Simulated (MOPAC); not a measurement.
Run report: C$_{4}$H$_{5}$NS (charge +1), geometry relaxation (part 1 of 2)

System: C$_{4}$H$_{5}$NS (2-methylthiazole), charge +1, multiplicity 2.
Method: PM6-ORG, unrestricted, dispersion built in (MOPAC 23.2.5).

The geometry was optimised with PM6-ORG.

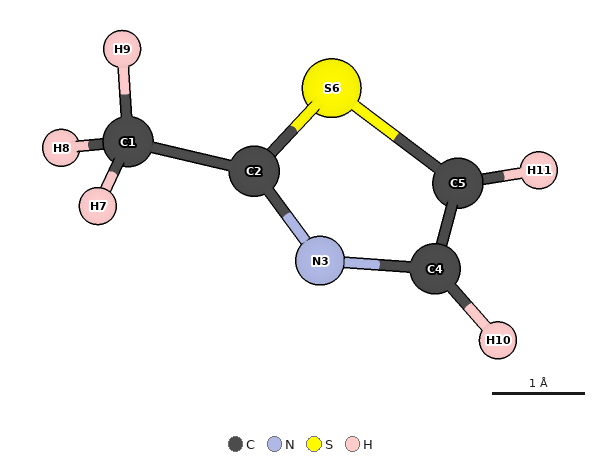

The input geometry (ball-and-stick view, seen at a tilt; atoms are numbered from 1 in the order of the input). Bond lengths as drawn: C–C 1.37 to 1.48 Å, C–H 1.08 to 1.10 Å, C–N 1.30 to 1.39 Å and C–S 1.73 to 1.77 Å.

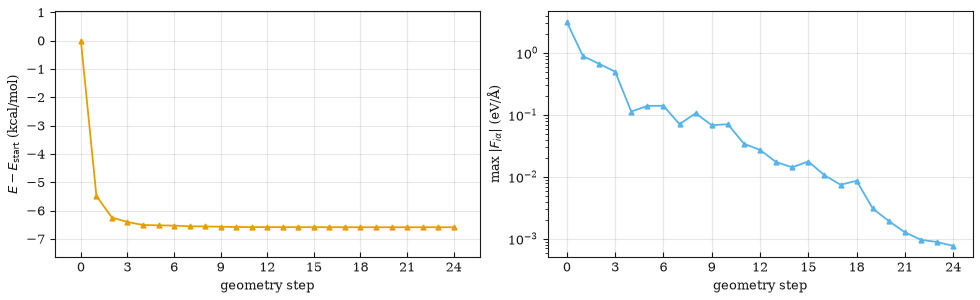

Progress of the relaxation, step by step (steps are counted from 0).

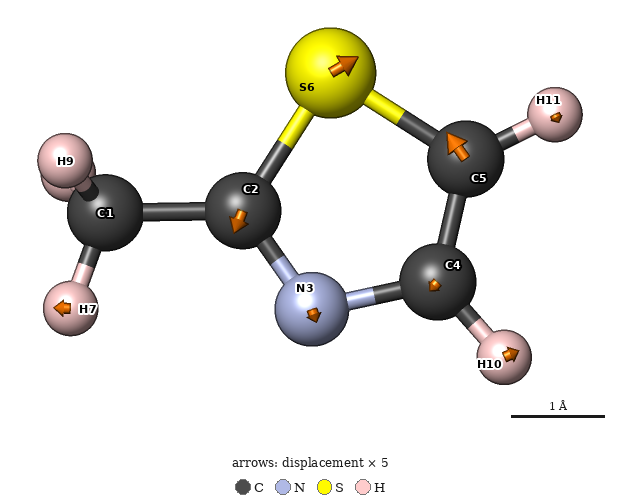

The starting structure with the displacements as orange arrows, magnified 5 times (ball-and-stick view, seen at a tilt). The two geometries are laid on each other by the best rigid fit. The atom that moves furthest after the best rigid fit is C5 (0.074 Å). By element the largest moves are C 0.074 Å, S 0.072 Å, H 0.038 Å, N 0.032 Å. Among the contacts that change: C2–S6 1.768 → 1.885 Å, C5–S6 1.733 → 1.633 Å, C4–C5 1.365 → 1.439 Å, N3–C4 1.391 → 1.364 Å. Among the angles that change: C4–C5–H11 129.3° → 122.7°, S6–C5–H11 120.8° → 124.4°, C1–C2–N3 124.1° → 127.5°. Over 24 geometry steps the energy falls by 6.59 kcal/mol. The largest force component goes from 3.2 to 0.00077 eV/Å. (Atoms are counted from 1 in the order of the input.)

The input and output of the run follow.

**The input (run.mop)**
```
DOUBLET DISP GNORM=0.05 UHF CHARGE=1 CYCLES=300 PM6-ORG AUX(PRECISION=6) THREADS=1
optimise of C4H5NS

C     -0.651068 +1    -0.773061 +1     1.683654 +1
C     -0.188179 +1    -0.177258 +1     0.407725 +1
N      1.031675 +1    -0.273616 +1    -0.044386 +1
C      1.205113 +1     0.374293 +1    -1.262699 +1
C      0.087188 +1     0.982941 +1    -1.755805 +1
S     -1.242244 +1     0.747345 +1    -0.668594 +1
H      0.168131 +1    -1.315665 +1     2.180141 +1
H     -1.466517 +1    -1.494501 +1     1.530049 +1
H     -1.003335 +1    -0.007433 +1     2.390093 +1
H      2.186657 +1     0.357804 +1    -1.733429 +1
H     -0.038865 +1     1.541261 +1    -2.666193 +1
```

Launch command:
```bash
mopac run.mop
```

**What the program printed**
```
MOPAC v23.2.5
PM6-ORG CALCULATION RESULTS

 *  PM6-ORG    - The PM6-ORG Hamiltonian to be used
 *  DOUBLET    - SPIN STATE DEFINED AS A DOUBLET
 *  UHF        - UNRESTRICTED HARTREE-FOCK CALCULATION
 *
 *
 *
 *                 CHARGE ON SYSTEM = +1
 *
 *
 *
 *  THREADS=1  - MULTI-THREADING NOT USED
 *  CYCLES=    - DO A MAXIMUM OF 300 STEPS
 *  GNORM      - EXIT WHEN GRADIENT NORM DROPS BELOW 0.050
 *  AUX        - OUTPUT AUXILIARY INFORMATION
 *  DISP       - PRINT DISPERSION AND HYDROGEN BOND ENERGIES
DOUBLET DISP GNORM=0.05 UHF CHARGE=1 CYCLES=300 PM6-ORG AUX(PRECISION=6) THREADS=1
 optimise of C4H5NS

   ATOM   CHEMICAL          X               Y               Z
  NUMBER   SYMBOL      (ANGSTROMS)     (ANGSTROMS)     (ANGSTROMS)

     1       C         -0.65106800  *  -0.77306100  *   1.68365400  *
     2       C         -0.18817900  *  -0.17725800  *   0.40772500  *
     3       N          1.03167500  *  -0.27361600  *  -0.04438600  *
     4       C          1.20511300  *   0.37429300  *  -1.26269900  *
     5       C          0.08718800  *   0.98294100  *  -1.75580500  *
     6       S         -1.24224400  *   0.74734500  *  -0.66859400  *
     7       H          0.16813100  *  -1.31566500  *   2.18014100  *
     8       H         -1.46651700  *  -1.49450100  *   1.53004900  *
     9       H         -1.00333500  *  -0.00743300  *   2.39009300  *
    10       H          2.18665700  *   0.35780400  *  -1.73342900  *
    11       H         -0.03886500  *   1.54126100  *  -2.66619300  *

          CARTESIAN COORDINATES

    NO.       ATOM           X           Y           Z

     1         C         -0.6511     -0.7731      1.6837
     2         C         -0.1882     -0.1773      0.4077
     3         N          1.0317     -0.2736     -0.0444
     4         C          1.2051      0.3743     -1.2627
     5         C          0.0872      0.9829     -1.7558
     6         S         -1.2422      0.7473     -0.6686
     7         H          0.1681     -1.3157      2.1801
     8         H         -1.4665     -1.4945      1.5300
     9         H         -1.0033     -0.0074      2.3901
    10         H          2.1867      0.3578     -1.7334
    11         H         -0.0389      1.5413     -2.6662

           Empirical Formula: C4 H5 N S  =    11 atoms

      MOLECULAR POINT GROUP   :   Cs

 DOUBLET STATE CALCULATION

          UHF CALCULATION, NO. OF ALPHA ELECTRONS =   16
                           NO. OF BETA  ELECTRONS =   15

          Geometry optimization using EF

          DIAGONAL MATRIX USED AS START HESSIAN

 CYCLE:     1 TIME:   0.070 TIME LEFT:  2.00D  GRAD.:   114.328 HEAT:  233.2920
 CYCLE:     2 TIME:   0.023 TIME LEFT:  2.00D  GRAD.:    51.172 HEAT:  227.8083
 CYCLE:     3 TIME:   0.023 TIME LEFT:  2.00D  GRAD.:    26.841 HEAT:  227.0470
 CYCLE:     4 TIME:   0.008 TIME LEFT:  2.00D  GRAD.:    19.765 HEAT:  226.8897
 CYCLE:     5 TIME:   0.016 TIME LEFT:  2.00D  GRAD.:     7.533 HEAT:  226.7859
 CYCLE:     6 TIME:   0.016 TIME LEFT:  2.00D  GRAD.:     6.590 HEAT:  226.7712
 CYCLE:     7 TIME:   0.000 TIME LEFT:  2.00D  GRAD.:     6.931 HEAT:  226.7633
 CYCLE:     8 TIME:   0.008 TIME LEFT:  2.00D  GRAD.:     4.549 HEAT:  226.7391
 CYCLE:     9 TIME:   0.016 TIME LEFT:  2.00D  GRAD.:     5.583 HEAT:  226.7332
 CYCLE:    10 TIME:   0.000 TIME LEFT:  2.00D  GRAD.:     3.331 HEAT:  226.7220
 CYCLE:    11 TIME:   0.008 TIME LEFT:  2.00D  GRAD.:     3.280 HEAT:  226.7148
 CYCLE:    12 TIME:   0.008 TIME LEFT:  2.00D  GRAD.:     1.616 HEAT:  226.7101
 CYCLE:    13 TIME:   0.008 TIME LEFT:  2.00D  GRAD.:     1.189 HEAT:  226.7091
 CYCLE:    14 TIME:   0.000 TIME LEFT:  2.00D  GRAD.:     0.773 HEAT:  226.7082
 CYCLE:    15 TIME:   0.008 TIME LEFT:  2.00D  GRAD.:     0.813 HEAT:  226.7076
 CYCLE:    16 TIME:   0.008 TIME LEFT:  2.00D  GRAD.:     0.864 HEAT:  226.7071
 CYCLE:    17 TIME:   0.008 TIME LEFT:  2.00D  GRAD.:     0.632 HEAT:  226.7065
 CYCLE:    18 TIME:   0.008 TIME LEFT:  2.00D  GRAD.:     0.417 HEAT:  226.7062
 CYCLE:    19 TIME:   0.008 TIME LEFT:  2.00D  GRAD.:     0.398 HEAT:  226.7057
 CYCLE:    20 TIME:   0.008 TIME LEFT:  2.00D  GRAD.:     0.155 HEAT:  226.7056
 CYCLE:    21 TIME:   0.008 TIME LEFT:  2.00D  GRAD.:     0.085 HEAT:  226.7055
 CYCLE:    22 TIME:   0.008 TIME LEFT:  2.00D  GRAD.:     0.065 HEAT:  226.7055
 CYCLE:    23 TIME:   0.000 TIME LEFT:  2.00D  GRAD.:     0.065 HEAT:  226.7055
 CYCLE:    24 TIME:   0.008 TIME LEFT:  2.00D  GRAD.:     0.053 HEAT:  226.7055
 CYCLE:    25 TIME:   0.008 TIME LEFT:  2.00D  GRAD.:     0.047 HEAT:  226.7055

     GRADIENT =  0.04705 IS LESS THAN CUTOFF =  0.05000

 -------------------------------------------------------------------------------
 DOUBLET DISP GNORM=0.05 UHF CHARGE=1 CYCLES=300 PM6-ORG AUX(PRECISION=6) THREADS=1
 optimise of C4H5NS

     GEOMETRY OPTIMISED USING EIGENVECTOR FOLLOWING (EF).
     SCF FIELD WAS ACHIEVED

                              PM6-ORG CALCULATION

          FINAL HEAT OF FORMATION =        226.70552 KCAL/MOL =     948.53592 KJ/MOL

          TOTAL ENERGY            =     -20695.56158 KCAL/MOL = ELECTRONIC ENERGY + CORE-CORE REPULSION
          ENERGY OF ATOMS         =      20937.03068 KCAL/MOL
                              SUM =        241.46910 KCAL/MOL
          DISPERSION ENERGY       =        -20.36787 KCAL/MOL
          H - H CORRECTION ENERGY =          5.60430 KCAL/MOL
                              SUM =        226.70552 KCAL/MOL = FINAL HEAT OF FORMATION

          TOTAL ENERGY            =       -897.44449 EV
          ELECTRONIC ENERGY       =      -3440.88925 EV
          CORE-CORE REPULSION     =       2543.44476 EV
          COSMO AREA              =        128.90 SQUARE ANGSTROMS
          COSMO VOLUME            =        118.88 CUBIC ANGSTROMS

          GRADIENT NORM           =          0.04705          =       0.01419 PER ATOM
          IONIZATION POTENTIAL    =         15.141878 EV
          ALPHA SOMO LUMO (EV)    =        -15.142 -6.281
          BETA  SOMO LUMO (EV)    =        -15.491 -8.021
          NO. OF ALPHA ELECTRONS  =         16
          NO. OF BETA  ELECTRONS  =         15
          MOLECULAR WEIGHT        =         99.1502         POINT GROUP:  Cs

          MOLECULAR DIMENSIONS (Angstroms)

            Atom       Atom       Distance
            H    11    H     7     5.66607
            H    10    H     8     3.76896
            H     9    H     8     1.72763

          SCF CALCULATIONS        =         33

          WALL-CLOCK TIME         =      0.297 SECONDS
          COMPUTATION TIME        =      0.263 SECONDS

   ATOM   CHEMICAL          X               Y               Z
  NUMBER   SYMBOL      (ANGSTROMS)     (ANGSTROMS)     (ANGSTROMS)

     1       C         -0.64567502  *  -0.77786342  *   1.68953491  *
     2       C         -0.14774010  *  -0.20655038  *   0.43762505  *
     3       N          1.06239104  *  -0.28304384  *  -0.04495559  *
     4       C          1.21804303  *   0.35693875  *  -1.23968384  *
     5       C          0.01828286  *   0.98638482  *  -1.72598685  *
     6       S         -1.25517796  *   0.78304275  *  -0.72398690  *
     7       H          0.15572353  *  -1.33015406  *   2.21775947  *
     8       H         -1.47042089  *  -1.49527034  *   1.52935998  *
     9       H         -1.00943548  *  -0.00469621  *   2.39017079  *
    10       H          2.18297875  *   0.37432030  *  -1.76167457  *
    11       H         -0.01931814  *   1.53679735  *  -2.66632331  *

                             CARTESIAN COORDINATES

   1    C       -0.645675020    -0.777863415     1.689534909
   2    C       -0.147740098    -0.206550385     0.437625047
   3    N        1.062391037    -0.283043844    -0.044955587
   4    C        1.218043028     0.356938746    -1.239683841
   5    C        0.018282857     0.986384821    -1.725986848
   6    S       -1.255177956     0.783042752    -0.723986897
   7    H        0.155723530    -1.330154060     2.217759474
   8    H       -1.470420891    -1.495270338     1.529359979
   9    H       -1.009435485    -0.004696208     2.390170792
  10    H        2.182978751     0.374320300    -1.761674567
  11    H       -0.019318139     1.536797352    -2.666323309

           Empirical Formula: C4 H5 N S  =    11 atoms

      MOLECULAR POINT GROUP   :   Cs

          ALPHA EIGENVALUES
 -43.25214 -37.72465 -29.99820 -27.93903 -25.30751 -23.98525 -22.71365 -20.87235
 -20.68715 -19.94483 -18.90698 -18.59208 -17.86504 -15.88786 -15.34136 -15.14188
  -6.28055  -5.81408  -5.23471  -4.42614  -3.64200  -3.36738  -3.08070  -3.07587
  -2.80011  -2.08488  -1.70989  -0.94498  -0.05931   0.34978   0.83897   1.23102
   1.35399   1.63075

           BETA EIGENVALUES
 -43.87248 -36.71243 -29.85817 -27.65954 -25.14077 -23.86738 -22.50596 -20.58075
 -20.33468 -19.77875 -18.49412 -18.19003 -17.66518 -16.07691 -15.49078  -8.02111
  -5.63150  -5.15510  -4.97320  -3.75164  -3.61716  -3.16540  -2.90829  -2.88523
  -2.71039  -1.99385  -1.63492  -0.75480   0.04730   0.39344   0.94678   1.28482
   1.43445   1.63463

              NET ATOMIC CHARGES AND DIPOLE CONTRIBUTIONS

  ATOM NO.   TYPE          CHARGE      No. of ELECS.   s-Pop       p-Pop       d-Pop
    1          C          -0.177697        4.1777     0.97676     3.20094
    2          C           0.100125        3.8999     1.16104     2.73883
    3          N          -0.188756        5.1888     1.78985     3.39891
    4          C           0.193128        3.8069     1.09952     2.70735
    5          C          -0.209648        4.2096     1.10934     3.10031
    6          S           0.619064        5.3809     1.91932     3.35441     0.10720
    7          H           0.129958        0.8700     0.87004
    8          H           0.114867        0.8851     0.88513
    9          H           0.115353        0.8846     0.88465
   10          H           0.142301        0.8577     0.85770
   11          H           0.161305        0.8387     0.83870
 DIPOLE           X         Y         Z       TOTAL
 POINT-CHG.    -1.922     1.088    -0.914     2.390
 HYBRID        -0.248     0.253    -0.314     0.473
 SUM           -2.169     1.341    -1.228     2.831

          ATOMIC ORBITAL ELECTRON POPULATIONS

     Atom    s        px        py        pz      x^2-y^2     xz        z^2       yz        xy
    1  C   0.97676   1.12257   1.09530   0.98307
    2  C   1.16104   0.85163   0.90421   0.98299
    3  N   1.78985   1.15691   1.14207   1.09993
    4  C   1.09952   1.01033   0.83036   0.86665
    5  C   1.10934   1.01400   1.01361   1.07270
    6  S   1.91932   1.15552   1.18005   1.01883   0.01425   0.04044   0.01520   0.01933   0.01798
    7  H   0.87004
    8  H   0.88513
    9  H   0.88465
   10  H   0.85770
   11  H   0.83870

                    (SZ)    =    0.500000
                    (S**2)  =    0.858846

          ATOMIC ORBITAL SPIN POPULATIONS

    Atom   Total    s     px     py     pz   x^2-y^2  xz     z^2    yz     xy
         Atomic
    1  C -0.0326 -0.006 -0.008 -0.003 -0.015
    2  C  0.5033  0.025  0.048  0.310  0.120
    3  N -0.3294 -0.008 -0.043 -0.193 -0.086
    4  C  0.5773  0.025  0.058  0.356  0.139
    5  C -0.1193 -0.008 -0.024 -0.062 -0.025
    6  S  0.3781  0.008  0.011  0.269  0.090  0.002 -0.001  0.002  0.001 -0.004
    7  H  0.0016  0.002
    8  H  0.0211  0.021
    9  H  0.0218  0.022
   10  H -0.0264 -0.026
   11  H  0.0045  0.004

 *                    *
 * JOB ENDED NORMALLY *
 *                    *

 TOTAL JOB TIME:             0.30 SECONDS

 == MOPAC DONE ==
```

**Trajectory as extended XYZ (Å, eV, eV/Å), 20 of the 25 frames kept, from step=0 to step=24**
```
11
Properties=species:S:1:pos:R:3:forces:R:3 step=0 energy=10.11650
C    -0.6511   -0.7731    1.6837    0.1087   0.1706  -0.3640
C    -0.1882   -0.1773    0.4077    1.1669  -0.9647   1.0933
N     1.0317   -0.2736   -0.0444   -0.0753  -0.2239   0.4290
C     1.2051    0.3743   -1.2627    1.5584  -0.7858   0.5784
C     0.0872    0.9829   -1.7558   -3.1659   0.5306   0.6825
S    -1.2422    0.7473   -0.6686    0.0452   1.2306  -2.1699
H     0.1681   -1.3157    2.1801    0.0856  -0.0793   0.0952
H    -1.4665   -1.4945    1.5300   -0.0772  -0.0888   0.0182
H    -1.0033   -0.0074    2.3901   -0.0323   0.0572   0.1020
H     2.1867    0.3578   -1.7334    0.3198  -0.0034  -0.1570
H    -0.0389    1.5413   -2.6662    0.0660   0.1568  -0.3076
11
Properties=species:S:1:pos:R:3:forces:R:3 step=1 energy=9.87870
C    -0.6401   -0.7736    1.6791   -0.5378  -0.2246   0.7996
C    -0.1669   -0.2013    0.4458    0.2940   0.3358  -0.8440
N     1.0327   -0.2789   -0.0377    0.8915   0.0404  -0.5265
C     1.2251    0.3578   -1.2515   -0.7171  -0.1502   0.8057
C     0.0337    0.9945   -1.7314   -0.2917  -0.1320   0.1127
S    -1.2440    0.7694   -0.7146   -0.2103   0.3931  -0.4702
H     0.1728   -1.3185    2.1830    0.1143  -0.1438   0.1846
H    -1.4649   -1.4981    1.5343    0.0299   0.0200   0.0144
H    -1.0006   -0.0078    2.3964    0.0245  -0.0707  -0.0380
H     2.1899    0.3586   -1.7427    0.3217  -0.0110  -0.1750
H    -0.0408    1.5448   -2.6745    0.0811  -0.0569   0.1368
11
Properties=species:S:1:pos:R:3:forces:R:3 step=3 energy=9.83887
C    -0.6459   -0.7784    1.6907    0.1757   0.0322   0.0294
C    -0.1641   -0.1992    0.4381    0.5003  -0.0280  -0.2935
N     1.0592   -0.2851   -0.0449   -0.4208   0.1143   0.0850
C     1.2176    0.3565   -1.2362    0.1899  -0.1027   0.0544
C     0.0224    0.9913   -1.7294   -0.0864  -0.1041   0.1522
S    -1.2507    0.7801   -0.7272   -0.1124   0.0541   0.0182
H     0.1777   -1.3257    2.1960   -0.0836   0.0041   0.0270
H    -1.4640   -1.4994    1.5367   -0.0853  -0.0582   0.0036
H    -0.9999   -0.0087    2.3999   -0.0263  -0.0033   0.0148
H     2.1947    0.3589   -1.7465   -0.1413   0.0500   0.0018
H    -0.0379    1.5415   -2.6646    0.0901   0.0416  -0.0930
```
